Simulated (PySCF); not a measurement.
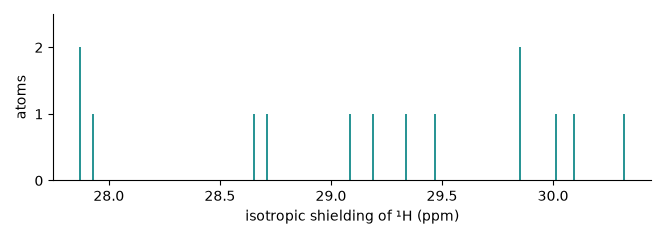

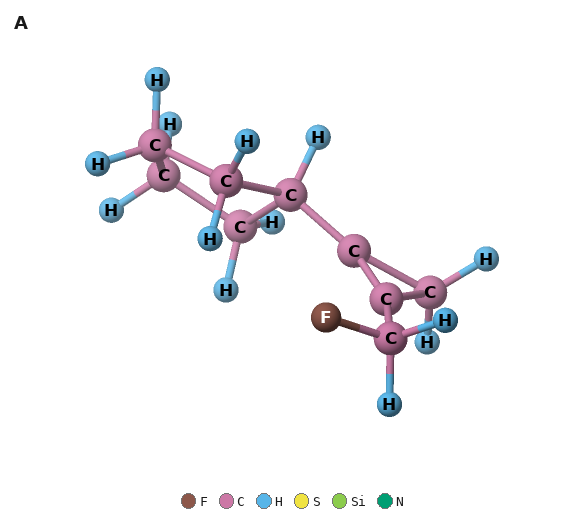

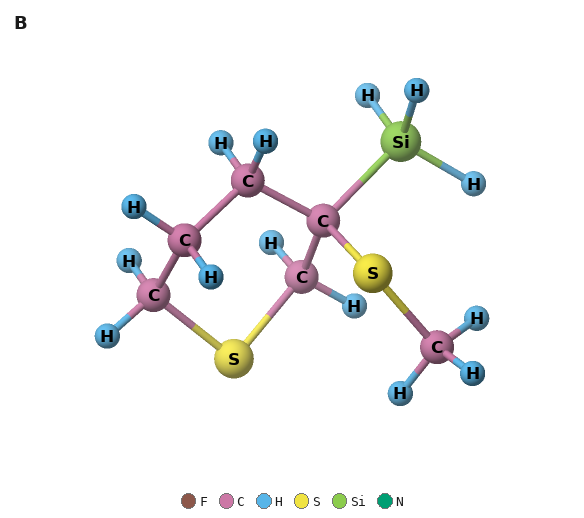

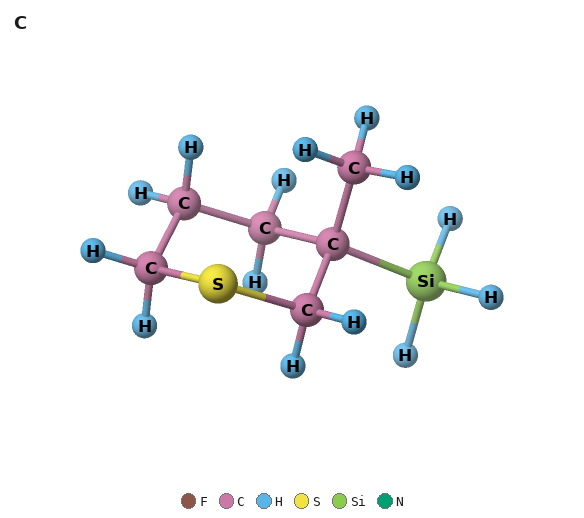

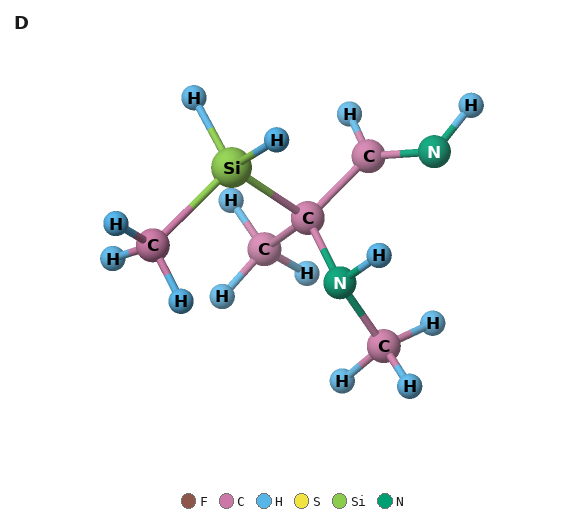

The sticks are computed shieldings of one of the molecules, for one fixed geometry (GFN2-xTB) with near-equal lines merged to their mean. Low shielding means a high chemical shift. Method: GIAO PBE0/pcSseg-1 NMR shielding, non-relativistic, gas phase (PySCF 2.14.0).

Which molecule gives this pattern?

Answer. B, `CS[C@]1([SiH3])CCCSC1`. Its 14 H atoms give lines at 27.87 (2 atoms), 27.93, 28.65, 28.71, 29.09, 29.19, 29.34, 29.47, 29.85 (2 atoms), 30.01, 30.09, 30.32 ppm.

The geometry is semi-empirical. Around Si such bond lengths and angles can be off by a tenth of an ångström or more and by several degrees, and values that hang on the shape move with them.

Timing: 4 timed runs behind this (PBE0/pcSseg-1 NMR shielding; inputs of 22 to 23 atoms) took 52 to 84 s of wall time each, on one thread of Arm Neoverse V1. The hosts were shared with other jobs.
